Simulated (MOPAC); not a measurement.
# CH4AlBrOS (SMILES C[O][Al]([SH])[Br]) at PM6-D3H4

What is the vertical ionisation energy of CH4AlBrOS at PM6-D3H4? 

The results are computed with MOPAC 23.2.5.

8 further runs of the same task are left out: 8 set aside as unsound or not needed.

### Step 1. The molecule

CH4AlBrOS has 9 atoms, charge 0, and is taken as a singlet. As SMILES, `C[O][Al]([SH])[Br]`. Geometry: optimised at PM6-D3H4. This is one conformer, not always the lowest.

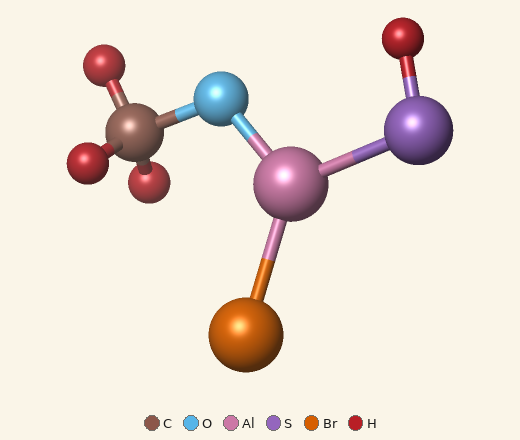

Viewed from a chosen angle; carbon brown, oxygen blue, aluminium pink, sulfur purple, bromine orange, hydrogen red.

### Step 2. Vibrational wavenumbers at PM6-D3H4

Input file calc.mop:

```
PM6-D3H4 FORCE THERMO(298,398,100) AUX(PRECISION=9) THREADS=1
CH4AlBrOS frequencies

C      0.464981 +1    -1.371015 +1    -0.316036 +1
O     -0.252264 +1    -0.375443 +1     0.446434 +1
Al    -0.025202 +1     1.260105 +1    -0.066605 +1
S     -1.110630 +1     2.701605 +1     1.101729 +1
Br     1.300001 +1     1.732151 +1    -1.804726 +1
H      0.126808 +1    -1.378477 +1    -1.374781 +1
H      1.562812 +1    -1.222592 +1    -0.225775 +1
H      0.150833 +1    -2.308148 +1     0.203586 +1
H     -1.683495 +1     1.793269 +1     1.945355 +1
```

On the command line:

```sh
$ mopac calc.mop
```

calc.out:

```text
MOPAC v23.2.5
PM6-D3H4 CALCULATION RESULTS

 *  PM6-D3H4   - CORRECT DISPERSION AND HYDROGEN BOND TERMS USING THE D3H4 METHOD
 *  FORCE      - FORCE CALCULATION SPECIFIED
 *  THREADS=1  - MULTI-THREADING NOT USED
 *  AUX        - OUTPUT AUXILIARY INFORMATION
 *  THERMO     - THERMODYNAMIC QUANTITIES TO BE CALCULATED
PM6-D3H4 FORCE THERMO(298,398,100) AUX(PRECISION=9) THREADS=1
 CH4AlBrOS frequencies

   ATOM   CHEMICAL          X               Y               Z
  NUMBER   SYMBOL      (ANGSTROMS)     (ANGSTROMS)     (ANGSTROMS)

     1       C          0.46498100  *  -1.37101500  *  -0.31603600  *
     2       O         -0.25226400  *  -0.37544300  *   0.44643400  *
     3      Al         -0.02520200  *   1.26010500  *  -0.06660500  *
[... 5 lines of this table left out ...]
     9       H         -1.68349500  *   1.79326900  *   1.94535500  *

          CARTESIAN COORDINATES

    NO.       ATOM           X           Y           Z

     1         C          0.4650     -1.3710     -0.3160
     2         O         -0.2523     -0.3754      0.4464
     3        Al         -0.0252      1.2601     -0.0666
[... 5 lines of this table left out ...]
     9         H         -1.6835      1.7933      1.9454

           Empirical Formula: C H4 O Al S Br  =     9 atoms

      MOLECULAR POINT GROUP   :   Cs

      RHF CALCULATION, NO. OF DOUBLY OCCUPIED LEVELS = 15

          HEAT OF FORMATION =    -119.740664 KCALS/MOLE

          CARTESIAN COORDINATE DERIVATIVES

   NUMBER  ATOM         X            Y            Z

     1       C     -0.003655    -0.001674    -0.000316
     2       O      0.023944    -0.014853     0.007802
     3      Al     -0.018624     0.008471    -0.022927
[... 5 lines of this table left out ...]
     9       H     -0.011166     0.002997     0.013602

 DIPOLE           X         Y         Z       TOTAL
 POINT-CHG.    -2.087    -1.883    -0.000     2.811
 HYBRID         0.531     0.665    -0.001     0.851
 SUM           -1.556    -1.218    -0.001     1.976

          GRADIENT NORM =   0.05839

          TIME FOR SCF CALCULATION =    0.02

          TIME FOR DERIVATIVES     =    0.01

          MOLECULAR WEIGHT =  170.99

          ROTATIONAL CONSTANTS IN CM(-1)

          A =    0.07101273   B =    0.04241371   C =    0.02669829

           PRINCIPAL MOMENTS OF INERTIA IN UNITS OF 10**(-40)*GRAM-CM**2

          A =      394.1934   B =      659.9930   C =     1048.4848

          ORIENTATION OF MOLECULE IN FORCE CALCULATION

    NO.       ATOM         X         Y         Z

     1          C      -1.7524   -2.1246   -0.0015
     2          O      -0.3078   -2.1246   -0.0015
     3         Al       0.4359   -0.5635   -0.0015
[... 5 lines of this table left out ...]
     9          H       2.6885   -1.9805   -0.0033

    FIRST DERIVATIVES WILL BE USED IN THE CALCULATION OF SECOND DERIVATIVES

          ESTIMATED TIME TO COMPLETE CALCULATION =        1.27 SECONDS

    FOR POINT-GROUP Cs   THERE ARE   2 UNIQUE SYMMETRY FUNCTIONS.

 STEP:   1 TIME =     0.02 SECS, INTEGRAL =      0.02 TIME LEFT: 172799.96
 STEP:   2 TIME =     0.02 SECS, INTEGRAL =      0.04 TIME LEFT: 172799.94
 STEP:   3 TIME =     0.02 SECS, INTEGRAL =      0.05 TIME LEFT: 172799.92
 STEP:   4 TIME =     0.02 SECS, INTEGRAL =      0.07 TIME LEFT: 172799.91
 STEP:   5 TIME =     0.02 SECS, INTEGRAL =      0.09 TIME LEFT: 172799.89
 STEP:   6 TIME =     0.02 SECS, INTEGRAL =      0.11 TIME LEFT: 172799.87
 STEP:   7 TIME =     0.02 SECS, INTEGRAL =      0.12 TIME LEFT: 172799.85
 STEP:   8 TIME =     0.02 SECS, INTEGRAL =      0.15 TIME LEFT: 172799.83
 STEP:   9 TIME =     0.02 SECS, INTEGRAL =      0.17 TIME LEFT: 172799.80
 STEP:  10 TIME =     0.02 SECS, INTEGRAL =      0.19 TIME LEFT: 172799.79
 STEP:  11 TIME =     0.02 SECS, INTEGRAL =      0.20 TIME LEFT: 172799.77
 STEP:  12 TIME =     0.02 SECS, INTEGRAL =      0.23 TIME LEFT: 172799.75
 STEP:  13 TIME =     0.02 SECS, INTEGRAL =      0.25 TIME LEFT: 172799.73
 STEP:  14 TIME =     0.02 SECS, INTEGRAL =      0.27 TIME LEFT: 172799.71
 STEP:  15 TIME =     0.02 SECS, INTEGRAL =      0.28 TIME LEFT: 172799.70
 STEP:  16 TIME =     0.02 SECS, INTEGRAL =      0.30 TIME LEFT: 172799.68
 STEP:  17 TIME =     0.02 SECS, INTEGRAL =      0.31 TIME LEFT: 172799.66
 STEP:  18 TIME =     0.02 SECS, INTEGRAL =      0.33 TIME LEFT: 172799.65
 STEP:  19                       INTEGRAL =      0.33 TIME LEFT: 172799.65
 STEP:  20                       INTEGRAL =      0.33 TIME LEFT: 172799.65
 STEP:  21                       INTEGRAL =      0.33 TIME LEFT: 172799.65
 STEP:  22 TIME =     0.02 SECS, INTEGRAL =      0.34 TIME LEFT: 172799.63
 STEP:  23 TIME =     0.02 SECS, INTEGRAL =      0.36 TIME LEFT: 172799.62
 STEP:  24 TIME =     0.02 SECS, INTEGRAL =      0.38 TIME LEFT: 172799.60
 STEP:  25 TIME =     0.02 SECS, INTEGRAL =      0.40 TIME LEFT: 172799.58
 STEP:  26 TIME =     0.02 SECS, INTEGRAL =      0.42 TIME LEFT: 172799.55
 STEP:  27 TIME =     0.02 SECS, INTEGRAL =      0.45 TIME LEFT: 172799.53

(To convert to Hartree/Bohr^2, multiply by (10^(-21) x N x a0^2)/(4.184 x 627.51) =  0.0642)

           FORCE MATRIX IN MILLIDYNES/ANGSTROM

                  C  1       O  2      Al  3       S  4      Br  5       H  6
 ------------------------------------------------------------------------------
     C    1  10.847706
     O    2   3.891447   8.678453
    Al    3   0.783856   4.825273   8.549059
     S    4   0.094770   0.353264   3.293122   5.849145
[... 4 lines of this table left out ...]
     H    9   0.006909   0.028807   0.330764   3.956605   0.048457   0.001894

[... 6 lines left out ...]
          HEAT OF FORMATION =    -119.740664 KCALS/MOLE
[... 35 lines left out ...]
           MASS-WEIGHTED COORDINATE ANALYSIS (NORMAL COORDINATES)
[... 35 lines left out ...]
 TRANSITION DIPOLE   0.1850         C 1 -- H 6         +24.0% (690.2%)     53.3%
[... 7 lines left out ...]
 TRANSITION DIPOLE   0.4282         C 1 -- O 2         +19.3% (551.8%)      0.1%
[... 7 lines left out ...]
 TRANSITION DIPOLE   0.6958         C 1 -- Al3         +17.6% (300.2%)     55.5%
[... 7 lines left out ...]
 TRANSITION DIPOLE   0.0274         C 1 -- H 6         +25.9% (381.5%)      7.7%
[... 7 lines left out ...]
 TRANSITION DIPOLE   0.2894         S 4 -- H 9         +15.1% ( 68.0%)      0.0%
[... 7 lines left out ...]
 TRANSITION DIPOLE   0.8700         O 2 -- Al3         +19.8% ( 58.3%)      0.0%
[... 7 lines left out ...]
 TRANSITION DIPOLE   0.4538         C 1 -- Al3         +19.3% (160.8%)     96.9%
[... 7 lines left out ...]
 TRANSITION DIPOLE   1.6881         Al3 -- S 4         +19.8% ( 86.9%)     35.0%
[... 7 lines left out ...]
 TRANSITION DIPOLE   7.2381         Al3 -- Br5         +20.0% ( 72.0%)     77.3%
[... 5 lines left out ...]
 VIBRATION         10    6A'         ATOM PAIR     ENERGY CONTRIBUTION    RADIAL
 FREQUENCY           802.01         S 4 -- H 9         +68.7% ( 93.9%)      1.5%
 TRANSITION DIPOLE   0.4280         O 2 -- Al3          +9.5% ( 34.9%)     99.9%
 TRAVEL (Ang.)       0.3172         C 1 -- O 2          +6.5% ( 28.9%)     20.2%
 REDUCED MASS        0.8356         C 1 -- H 8          +4.2% ( 23.4%)     85.2%
 EFFECTIVE MASS      3.7181
 FORCE CONSTANT      0.3166

 VIBRATION         11    7A'         ATOM PAIR     ENERGY CONTRIBUTION    RADIAL
 FREQUENCY           894.98         O 2 -- Al3         +27.7% ( 80.8%)     97.3%
 TRANSITION DIPOLE   2.1304         C 1 -- Al3         +14.3% ( 58.1%)     91.8%
 TRAVEL (Ang.)       0.1239         C 1 -- H 8         +12.7% ( 54.7%)     56.4%
 REDUCED MASS        4.9047         C 1 -- O 2         +11.6% ( 52.3%)     39.0%
 EFFECTIVE MASS     16.2337
 FORCE CONSTANT      2.3147

 VIBRATION         12    5A"         ATOM PAIR     ENERGY CONTRIBUTION    RADIAL
 FREQUENCY          1093.88         C 1 -- H 7         +36.1% ( 76.1%)     11.8%
 TRANSITION DIPOLE   0.1215         C 1 -- H 6         +36.1% ( 76.1%)     11.4%
 TRAVEL (Ang.)       0.3164         C 1 -- H 8         +12.7% ( 45.2%)      0.0%
 REDUCED MASS        0.6157         C 1 -- O 2          +7.7% ( 35.2%)      0.0%
 EFFECTIVE MASS      2.7602
 FORCE CONSTANT      0.4341

 VIBRATION         13    8A'         ATOM PAIR     ENERGY CONTRIBUTION    RADIAL
 FREQUENCY          1107.32         C 1 -- O 2         +34.0% ( 92.1%)     98.8%
 TRANSITION DIPOLE   1.9408         C 1 -- H 8         +18.9% ( 68.8%)      0.0%
 TRAVEL (Ang.)       0.1126         C 1 -- Al3         +13.0% ( 56.9%)     40.5%
 REDUCED MASS        4.7999         C 1 -- H 6         +12.6% ( 56.1%)     24.9%
 EFFECTIVE MASS     11.7956         C 1 -- H 7         +12.6% ( 56.1%)     24.3%
 FORCE CONSTANT      3.4676

 VIBRATION         14    9A'         ATOM PAIR     ENERGY CONTRIBUTION    RADIAL
 FREQUENCY          1154.19         C 1 -- H 8         +24.5% ( 62.7%)     36.5%
 TRANSITION DIPOLE   0.9404         C 1 -- O 2         +20.4% ( 57.3%)     27.4%
 TRAVEL (Ang.)       0.1763         O 2 -- Al3         +16.1% ( 50.8%)     99.4%
 REDUCED MASS        1.8794         C 1 -- H 6         +15.0% ( 49.1%)      1.0%
 EFFECTIVE MASS      7.6579         C 1 -- H 7         +15.0% ( 49.1%)      0.9%
 FORCE CONSTANT      1.4751

 VIBRATION         15   10A'         ATOM PAIR     ENERGY CONTRIBUTION    RADIAL
 FREQUENCY          1338.62         C 1 -- H 6         +42.2% ( 58.7%)      2.4%
 TRANSITION DIPOLE   0.4127         C 1 -- H 7         +42.2% ( 58.7%)      2.1%
 TRAVEL (Ang.)       0.3311         C 1 -- H 8          +6.6% ( 23.2%)     90.1%
 REDUCED MASS        0.4594         C 1 -- Al3          +4.5% ( 19.3%)      8.8%
 EFFECTIVE MASS      1.6056
 FORCE CONSTANT      0.4850

 VIBRATION         16    6A"         ATOM PAIR     ENERGY CONTRIBUTION    RADIAL
 FREQUENCY          1348.59         C 1 -- H 8         +48.5% ( 61.4%)      0.0%
 TRANSITION DIPOLE   0.4168         C 1 -- H 7         +22.2% ( 41.6%)     12.7%
 TRAVEL (Ang.)       0.3534         C 1 -- H 6         +22.2% ( 41.6%)     12.2%
 REDUCED MASS        0.4005         C 1 -- Al3          +3.6% ( 16.6%)      0.0%
 EFFECTIVE MASS      1.4671
 FORCE CONSTANT      0.4291

 VIBRATION         17   11A'         ATOM PAIR     ENERGY CONTRIBUTION    RADIAL
 FREQUENCY          1408.95         C 1 -- H 6         +30.8% ( 53.0%)      0.8%
 TRANSITION DIPOLE   0.2640         C 1 -- H 7         +30.8% ( 53.0%)      0.8%
 TRAVEL (Ang.)       0.3653         C 1 -- H 8         +29.8% ( 52.1%)      1.3%
 REDUCED MASS        0.3587         C 1 -- Al3          +4.2% ( 19.6%)     91.0%
 EFFECTIVE MASS      1.7649
 FORCE CONSTANT      0.4195

 VIBRATION         18   12A'         ATOM PAIR     ENERGY CONTRIBUTION    RADIAL
 FREQUENCY          2644.20         S 4 -- H 9         +99.5% ( 99.8%)     99.9%
 TRANSITION DIPOLE   1.0035         C 1 -- H 8          +0.2% (  4.8%)     99.8%
 TRAVEL (Ang.)       0.1621
 REDUCED MASS        0.9705
 EFFECTIVE MASS      1.3026
 FORCE CONSTANT      3.9979

 VIBRATION         19    7A"         ATOM PAIR     ENERGY CONTRIBUTION    RADIAL
 FREQUENCY          2650.43         C 1 -- H 6         +48.7% ( 72.7%)     98.2%
 TRANSITION DIPOLE   0.4483         C 1 -- H 7         +48.7% ( 72.7%)     98.4%
 TRAVEL (Ang.)       0.2259         C 1 -- Al3          +0.9% (  9.8%)      0.0%
 REDUCED MASS        0.4984         C 1 -- O 2          +0.9% (  9.8%)      0.0%
 EFFECTIVE MASS      1.4576
 FORCE CONSTANT      2.0627

 VIBRATION         20   13A'         ATOM PAIR     ENERGY CONTRIBUTION    RADIAL
 FREQUENCY          2651.68         C 1 -- H 8         +61.0% ( 81.4%)     99.7%
 TRANSITION DIPOLE   0.6262         C 1 -- H 7         +18.5% ( 44.8%)     89.2%
 TRAVEL (Ang.)       0.2351         C 1 -- H 6         +18.5% ( 44.8%)     89.8%
 REDUCED MASS        0.4602         C 1 -- Al3          +0.9% (  9.8%)     22.9%
 EFFECTIVE MASS      1.4445
 FORCE CONSTANT      1.9066

 VIBRATION         21   14A'         ATOM PAIR     ENERGY CONTRIBUTION    RADIAL
 FREQUENCY          2821.52         C 1 -- H 8         +37.5% ( 57.5%)     98.1%
 TRANSITION DIPOLE   0.2576         C 1 -- H 6         +31.1% ( 52.5%)     98.0%
 TRAVEL (Ang.)       0.2685         C 1 -- H 7         +31.1% ( 52.5%)     97.9%
 REDUCED MASS        0.3316         C 1 -- Al3          +0.1% (  3.6%)     84.6%
 EFFECTIVE MASS      1.0735
 FORCE CONSTANT      1.5553

      SYMMETRY NUMBER FOR POINT-GROUP Cs  =  1

          SYSTEM IS A GROUND STATE

 CH4AlBrOS frequencies

          MOLECULE IS NOT LINEAR

          THERE ARE 21 GENUINE VIBRATIONS IN THIS SYSTEM
          THIS THERMODYNAMICS CALCULATION IS LIMITED TO
          MOLECULES WHICH HAVE NO INTERNAL ROTATIONS

                    CALCULATED THERMODYNAMIC PROPERTIES
                                          *
   TEMP. (K)   PARTITION FUNCTION   H.O.F.    ENTHALPY  HEAT CAPACITY ENTROPY
                                   KCAL/MOL   CAL/MOLE    CAL/K/MOL  CAL/K/MOL

 298.00  VIB.     0.1483D+03                  3099.4503    17.5629    20.3347
         ROT.     0.5892D+06                   888.2803     2.9808    29.3838
         INT.     0.8735D+08                  3987.7306    20.5437    49.7185
[... 13 lines of this table left out ...]
         TOT.                     -117.012    8196.5532    28.9774    98.9037

   *: NOTE: HEATS OF FORMATION ARE RELATIVE TO THE
            ELEMENTS IN THEIR STANDARD STATE AT 298K
              (=  Standard Enthalpy of Formation).

            Hvib:  Zero-point energy is not included.
                   frequencies of less than zero cm-1 are not included.
            Hrot = (3/2)RT
            Htra = (3/2)RT + pV = (5/2)RT

            Heat capacity is Cp, not Cv

           FORCE CONSTANT IN CARTESIAN COORDINATES (Millidynes/A)

    ATOM   CHEMICAL       X               Y               Z
   NUMBER   SYMBOL  FORCE CONSTANT  FORCE CONSTANT  FORCE CONSTANT

      1       C        6.439317        6.277060        6.063665
      2       O        6.295374        5.460596        0.533519
      3      Al        5.768628        6.205339        0.586659
[... 5 lines of this table left out ...]
      9       H        0.413025        3.987057        0.032078

 *                    *
 * JOB ENDED NORMALLY *
 *                    *

 TOTAL JOB TIME:             0.52 SECONDS

 == MOPAC DONE ==
```

Wall time 0.54 s (1 thread of Arm Neoverse N1, shared host).

[end of part 1 of 2]
